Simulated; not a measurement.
Run report: CaHf$_{2}$, geometry relaxation (part 1 of 2)

The run: geometry relaxation of CaHf$_{2}$ (I4/mmm, 3 atoms in the cell). Method and program: DFT PBE, scalar-relativistic, plane waves, PAW, no spin polarisation.

The structure was built on a prototype by a generator; it need not be a known phase. It belongs to a series of runs on one base structure; here: MoSi2 (C11b) type (I4/mmm, No. 139). Figures and captions count atoms from 1; the log counts them from 0 in places.

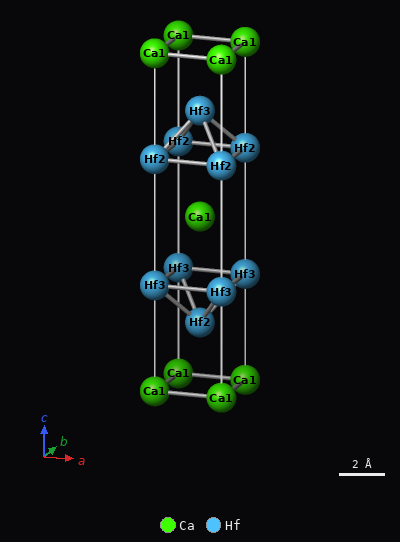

Figure 1. The starting structure (ball-and-stick view of the cell 2 times as large as that of the calculation, set on its symmetry axes, seen slightly off an axis; atoms are numbered from 1 in the order of the input).

**Input file**
```yaml
crystal:
  lattice:
    - [-1.5998253748, 1.5998253748, 7.9249101103]
    - [1.5998253748, -1.5998253748, 7.9249101103]
    - [1.5998253748, 1.5998253748, -7.9249101103]
  atoms:
    - { symbol: Ca, position: [0.0, 0.0, 0.0] }
    - { symbol: Hf, position: [0.6866720395, 0.6866720395, 0.0] }
    - { symbol: Hf, position: [0.3133279605, 0.3133279605, 0.0] }
basis:
  ecutwfc: 420
kpoints:
  mp_grid: { grid: [20, 20, 20] }
hamiltonian:
  xc: pbe
scf:
  occupations: { method: gaussian, width: 0.1 }
output:
  forces: true
  stress: true
  eigenvalues: true
relax:
  adjacent_minimum: "off"
  f_tol: 0.01
  max_steps: 80
  cell: { stress_tol: 0.05 }
```

Launch command:
```bash
dft run input.yaml --threads 1 --pin off --max-ram 2560MiB --backend cpu --events-out ev --progress --plain --runs-dir out
```

**Log**
```
basis.fft_grid_basis auto: the FFT boxes are laid along the combinations [[1, 0, 1], [0, 1, 1], [0, 0, 1]] of the cell's own vectors, 3.200, 3.200 and 8.242 Å long. The dense box has 24×24×60 points. Along the cell's own vectors, as sized, it would have 60×60×60, 6.25 times as many. Of the 16 symmetry operations that the crystal satisfies within crystal.symmetry.tolerance (time reversal apart; of a slab, those that keep its plane) the dense box along the cell's own vectors carries 16, and the one as laid loses 12 of those. basis.fft_grid_basis: typed keeps the cell's own vectors: state it where this run's energies or levels are differenced outside the engine with another run's, or held beside a run that keeps those vectors.
Engine: dft, x86_64-unknown-linux-gnu
Pseudopotentials: kind: paw
Pseudopotential: Ca, paw, valence charge 10, recommended cutoff 420 eV (normal), Ca.paw
Pseudopotential: Hf, paw, valence charge 26, recommended cutoff 420 eV (normal), Hf.paw
Functional definition: PBE
  parameter kappa = 0.804
  parameter beta = 0.06672455060314922
  exchange = pbe_x(kappa = kappa, mu = beta*pi^2/3)
  correlation = pbe_c(beta = beta)
Crystal: 3 atoms, lattice volume = 81.133 Å³
Basis set: ecut = 420 eV, 1591 PW (Γ), FFT grids on a1+a3, a2+a3, a3, exchange–correlation on 48×48×120 points (8 copies of the dense FFT grid, shifted against one another)
Bands: 38, of which v1, the nominal top of the filled ones, is band 31 counted from 1 (30 counted from 0)
Symmetry: 16 space group operations
Space group: I4/mmm (ITA 139), of the structure as read, at distance tolerance 4.3e-5 Å
k-points: 641 of 8000
Non-local potential: Ca, projectors of the file, l = 0: 3, l = 1: 2, l = 2: 2
Non-local potential: Hf, projectors of the file, l = 0: 3, l = 1: 2, l = 2: 2, l = 3: 3
PAW form: soft (Blöchl's): semilocal exchange-correlation on the pseudo side does not see the compensation charge
PAW one-centre angular grid: Ca, 110 points (default); XC on 64 Gauss nodes
PAW one-centre angular grid: Hf, 590 points (default); XC on 64 Gauss nodes
Initial density: superposition of atomic densities (neutral atoms: chi_scale 0, normalization atom), corrected by the library's trained network
Initial wavefunctions: pseudopotential atomic-orbital guess
Functional: x = pbe(κ = 0.804, μ = 0.2195149727645171), c = pbe(β = 0.06672455060314922)
SCF iter   1: F=—  HF=-33259.005343 eV  |F-HF|=—  |Δ(HF+E_count)|=         —  Δρ=6.01e-3  dr2=2.44e-1  ethr=1.77e-3  ⟨swp⟩=6.9  Hψ=97091  notcnv=0
preconditioner: auto → Kerker (q_TF=auto, 2.609 Å⁻¹)  [metal: Δε(μ)=0.007 eV  Ē_g=12.927 eV  σ=0.100 eV  W_gap=0.04  n_scr=22 (ndim 8)  ℏωp=27.3 eV  f_vac=0.000  D(μ)=2.16/eV (n_scr^D=12)]
SCF iter   2: F=—  HF=-33258.993650 eV  |F-HF|=—  |Δ(HF+E_count)|=   1.17e-2  Δρ=3.42e-3  dr2=6.68e-2  ethr=3.94e-4  ⟨swp⟩=1.0  Hψ=29486  notcnv=0  defer=50
SCF iter   3: F=—  HF=-33258.988312 eV  |F-HF|=—  |Δ(HF+E_count)|=   5.34e-3  Δρ=1.25e-3  dr2=9.29e-3  ethr=1.08e-4  ⟨swp⟩=1.7  Hψ=24126  notcnv=0  defer=50
SCF iter   4: F=—  HF=-33258.986656 eV  |F-HF|=—  |Δ(HF+E_count)|=   1.66e-3  Δρ=6.49e-4  dr2=1.61e-3  ethr=1.50e-5  ⟨swp⟩=2.0  Hψ=35326  notcnv=0  defer=50
SCF iter   5: F=—  HF=-33258.986429 eV  |F-HF|=—  |Δ(HF+E_count)|=   2.27e-4  Δρ=3.09e-4  dr2=1.53e-4  ethr=2.60e-6  ⟨swp⟩=2.0  Hψ=26032  notcnv=0  defer=50
SCF iter   6: F=—  HF=-33258.986419 eV  |F-HF|=—  |Δ(HF+E_count)|=   9.96e-6  Δρ=6.45e-5  dr2=5.24e-6  ethr=2.47e-7  ⟨swp⟩=2.1  Hψ=27379  notcnv=0  defer=50
SCF iter   7: F=—  HF=-33258.986457 eV  |F-HF|=—  |Δ(HF+E_count)|=   3.83e-5  Δρ=1.84e-5  dr2=4.12e-7  ethr=8.46e-9  ⟨swp⟩=2.0  Hψ=43904  notcnv=0  defer=625
SCF iter   8: F=-33258.986457 eV  HF=-33258.986457 eV  |F-HF|=4.81e-8  |Δ(HF+E_count)|=   1.07e-7  Δρ=5.53e-6  dr2=6.64e-8  ethr=1.61e-10  ⟨swp⟩=10.0  Hψ=121501  notcnv=0
SCF 1 converged in 8 iterations: F = -33258.986457 eV  dr2 = 6.64e-8
  greatest PAW one-centre occupation: 0.999 electrons in one spin orbital (limit 2), on the Hf atom at site 2 (counted from 0), in its partial waves of l = 0
relax step   1: F+E_penalty+E_count = -33258.98645713 eV  Δ(F+E_penalty+E_count) = +0.000e0 eV  max|allowed force component| = 1.955e-2 eV/Å  Δτ_max = 0.0000 Å  P = +0.002 GPa  Ω = 81.133 Å³  (8 SCF iters, dr2 threshold 1.00e-7 eV, accepted)
Crystal: 3 atoms, lattice volume = 81.170 Å³
Initial density: handed on by an earlier stage of this run
Initial wavefunctions: those handed on with the density
iter 1 solved again at ethr=6.83e-7 eV; its pass at ethr=3.10e-3 eV (dr2=4.23e-4 eV) is discarded
SCF iter   1: F=—  HF=-33258.986405 eV  |F-HF|=—  |Δ(HF+E_count)|=         —  Δρ=2.80e-4  dr2=4.24e-4  ethr=6.83e-7  ⟨swp⟩=2.0  Hψ=93318  notcnv=0
preconditioner: auto → Kerker (q_TF=auto, 2.608 Å⁻¹)  [metal: Δε(μ)=0.002 eV  Ē_g=12.868 eV  σ=0.100 eV  W_gap=0.01  n_scr=22 (ndim 8)  ℏωp=27.3 eV  f_vac=0.000  D(μ)=2.19/eV (n_scr^D=12)]
SCF iter   2: F=—  HF=-33258.986378 eV  |F-HF|=—  |Δ(HF+E_count)|=   2.74e-5  Δρ=1.65e-4  dr2=1.72e-4  ethr=6.83e-7  ⟨swp⟩=1.0  Hψ=24358  notcnv=0
SCF iter   3: F=—  HF=-33258.986358 eV  |F-HF|=—  |Δ(HF+E_count)|=   1.98e-5  Δρ=3.89e-5  dr2=4.12e-6  ethr=2.78e-7  ⟨swp⟩=2.0  Hψ=26175  notcnv=0
SCF iter   4: F=—  HF=-33258.986388 eV  |F-HF|=—  |Δ(HF+E_count)|=   2.92e-5  Δρ=3.01e-5  dr2=7.63e-7  ethr=6.64e-9  ⟨swp⟩=2.0  Hψ=44262  notcnv=0
SCF iter   5: F=—  HF=-33258.986387 eV  |F-HF|=—  |Δ(HF+E_count)|=   7.27e-8  Δρ=8.06e-6  dr2=8.67e-8  ethr=1.23e-9  ⟨swp⟩=2.0  Hψ=36890  notcnv=0
SCF iter   6: F=-33258.986387 eV  HF=-33258.986387 eV  |F-HF|=6.63e-9  |Δ(HF+E_count)|=   2.49e-8  Δρ=2.79e-6  dr2=1.01e-8  ethr=3.85e-11  ⟨swp⟩=5.4  Hψ=98364  notcnv=0
the search or the solves at the SCF's close seem to have found levels that the self-consistency loop had missed (the run counts 2). By its estimate they hold under 1e-12 electrons; where the run keeps them, the occupations were computed again with them
SCF 2 converged in 6 iterations: F = -33258.986387 eV  dr2 = 1.01e-8
relax step   2: F+E_penalty+E_count = -33258.98638743 eV  Δ(F+E_penalty+E_count) = +6.970e-5 eV  max|allowed force component| = 3.811e-2 eV/Å  Δτ_max = 0.0038 Å  P = +0.079 GPa  Ω = 81.170 Å³  energy of the carried Pulay correction = -5.667e-6 eV  (6 SCF iters, dr2 threshold 2.39e-8 eV, rejected (line search))
Crystal: 3 atoms, lattice volume = 81.178 Å³
iter 1 solved again at ethr=2.66e-7 eV; its pass at ethr=3.10e-3 eV (dr2=1.65e-4 eV) is discarded
SCF iter   1: F=—  HF=-33258.986466 eV  |F-HF|=—  |Δ(HF+E_count)|=         —  Δρ=1.74e-4  dr2=1.64e-4  ethr=2.66e-7  ⟨swp⟩=2.0  Hψ=93326  notcnv=0
preconditioner: auto → Kerker (q_TF=auto, 2.608 Å⁻¹)  [metal: Δε(μ)=0.002 eV  Ē_g=12.863 eV  σ=0.100 eV  W_gap=0.01  n_scr=22 (ndim 8)  ℏωp=27.3 eV  f_vac=0.000  D(μ)=2.20/eV (n_scr^D=12)]
SCF iter   2: F=—  HF=-33258.986457 eV  |F-HF|=—  |Δ(HF+E_count)|=   8.61e-6  Δρ=1.03e-4  dr2=6.71e-5  ethr=2.65e-7  ⟨swp⟩=1.0  Hψ=24358  notcnv=0
SCF iter   3: F=—  HF=-33258.986485 eV  |F-HF|=—  |Δ(HF+E_count)|=   2.74e-5  Δρ=2.58e-5  dr2=1.62e-6  ethr=1.08e-7  ⟨swp⟩=2.1  Hψ=27345  notcnv=0
SCF iter   4: F=—  HF=-33258.986481 eV  |F-HF|=—  |Δ(HF+E_count)|=   3.60e-6  Δρ=1.76e-5  dr2=2.75e-7  ethr=2.62e-9  ⟨swp⟩=2.0  Hψ=44256  notcnv=0
SCF iter   5: F=—  HF=-33258.986481 eV  |F-HF|=—  |Δ(HF+E_count)|=   1.91e-8  Δρ=4.96e-6  dr2=2.87e-8  ethr=4.43e-10  ⟨swp⟩=2.0  Hψ=41001  notcnv=0
SCF iter   6: F=—  HF=-33258.986481 eV  |F-HF|=—  |Δ(HF+E_count)|=   6.69e-9  Δρ=1.52e-6  dr2=2.78e-9  ethr=4.63e-11  ⟨swp⟩=2.1  Hψ=35329  notcnv=0
SCF iter   7: F=—  HF=-33258.986481 eV  |F-HF|=—  |Δ(HF+E_count)|=  2.62e-10  Δρ=5.53e-7  dr2=4.23e-10  ethr=4.49e-12  ⟨swp⟩=2.2  Hψ=43765  notcnv=0
SCF iter   8: F=—  HF=-33258.986481 eV  |F-HF|=—  |Δ(HF+E_count)|=  8.00e-11  Δρ=1.42e-7  dr2=3.04e-11  ethr=1.00e-12  ⟨swp⟩=2.0  Hψ=36056  notcnv=0
SCF iter   9: F=-33258.986481 eV  HF=-33258.986481 eV  |F-HF|=0.00e0  |Δ(HF+E_count)|=  7.28e-12  Δρ=4.24e-8  dr2=2.88e-12  ethr=1.00e-12  ⟨swp⟩=5.7  Hψ=114910  notcnv=0
the search or the solves at the SCF's close seem to have found levels that the self-consistency loop had missed (the run counts 1). By its estimate they hold under 1e-12 electrons; where the run keeps them, the occupations were computed again with them
SCF 3 converged in 9 iterations: F = -33258.986481 eV  dr2 = 2.88e-12
relax step   3: F+E_penalty+E_count = -33258.98648108 eV  Δ(F+E_penalty+E_count) = -2.395e-5 eV  max|allowed force component| = 3.705e-5 eV/Å  Δτ_max = 0.0015 Å  P = +0.007 GPa  Ω = 81.178 Å³  energy of the carried Pulay correction = -6.992e-6 eV  (9 SCF iters, accepted)
Initial wavefunctions: pseudopotential atomic-orbital guess (no wavefunctions were taken with the density)
iter 1 solved again at ethr=9.84e-6 eV; its pass at ethr=3.10e-3 eV (dr2=6.10e-3 eV) is discarded
SCF iter   1: F=—  HF=-33258.986439 eV  |F-HF|=—  |Δ(HF+E_count)|=         —  Δρ=9.80e-6  dr2=3.65e-8  ethr=9.84e-6  ⟨swp⟩=1.9  Hψ=128160  notcnv=0
eigensolver tolerance schedule: the retry pair's looser diagonalisation over-reported the residual by 167221.51 of it (diagonalisation noise at an unbounded share of the residual, at the tolerance the schedule requests for it); recorded, not acted on — ethr = c·dr2/N_el stays at c = 1.0e-1
preconditioner: auto → Kerker (q_TF=auto, 2.608 Å⁻¹)  [metal: Δε(μ)=0.001 eV  Ē_g=12.865 eV  σ=0.100 eV  W_gap=0.00  n_scr=22 (ndim 8)  ℏωp=27.3 eV  f_vac=0.000  D(μ)=2.20/eV (n_scr^D=12)]
SCF iter   2: F=—  HF=-33258.986488 eV  |F-HF|=—  |Δ(HF+E_count)|=   4.97e-5  Δρ=4.53e-6  dr2=6.86e-9  ethr=5.89e-11  ⟨swp⟩=4.2  Hψ=78222  notcnv=0
SCF iter   3: F=—  HF=-33258.986488 eV  |F-HF|=—  |Δ(HF+E_count)|=  5.17e-10  Δρ=3.18e-6  dr2=3.49e-9  ethr=1.11e-11  ⟨swp⟩=1.0  Hψ=24372  notcnv=0
SCF iter   4: F=—  HF=-33258.986488 eV  |F-HF|=—  |Δ(HF+E_count)|=  7.71e-10  Δρ=1.03e-6  dr2=4.58e-10  ethr=5.63e-12  ⟨swp⟩=2.1  Hψ=35448  notcnv=0
SCF iter   5: F=—  HF=-33258.986488 eV  |F-HF|=—  |Δ(HF+E_count)|=  5.09e-11  Δρ=1.26e-6  dr2=5.96e-10  ethr=1.00e-12  ⟨swp⟩=2.1  Hψ=34385  notcnv=0
SCF iter   6: F=—  HF=-33258.986488 eV  |F-HF|=—  |Δ(HF+E_count)|=  1.38e-10  Δρ=7.87e-7  dr2=2.30e-10  ethr=1.00e-12  ⟨swp⟩=1.0  Hψ=24358  notcnv=0
SCF iter   7: F=—  HF=-33258.986488 eV  |F-HF|=—  |Δ(HF+E_count)|=  4.37e-11  Δρ=5.60e-7  dr2=1.16e-10  ethr=1.00e-12  ⟨swp⟩=1.0  Hψ=24358  notcnv=0
SCF iter   8: F=—  HF=-33258.986488 eV  |F-HF|=—  |Δ(HF+E_count)|=  2.91e-11  Δρ=3.12e-7  dr2=3.65e-11  ethr=1.00e-12  ⟨swp⟩=1.0  Hψ=24358  notcnv=0
SCF iter   9: F=-33258.986488 eV  HF=-33258.986488 eV  |F-HF|=7.28e-12  |Δ(HF+E_count)|=  1.46e-11  Δρ=1.76e-7  dr2=1.17e-11  ethr=1.00e-12  ⟨swp⟩=5.3  Hψ=103935  notcnv=0
SCF 4 converged in 9 iterations: F = -33258.986488 eV  dr2 = 1.17e-11
relax step   4: F+E_penalty+E_count = -33258.98648842 eV  Δ(F+E_penalty+E_count) = -7.336e-6 eV  max|allowed force component| = 3.461e-5 eV/Å  Δτ_max = 0.0000 Å  P = +0.007 GPa  Ω = 81.178 Å³  stress off target by 7.33e-3 GPa  SCF on the basis re-selected at this cell (its energy is not comparable with the rows above)  (9 SCF iters)
```

The PBE cell relaxation behind this (3 atoms in its input) took 3.4 min on one thread of Intel Xeon 6975P-C (Granite Rapids), with a peak memory of 1.4 GiB. The host was shared, so the time is rough. The program was a development build.
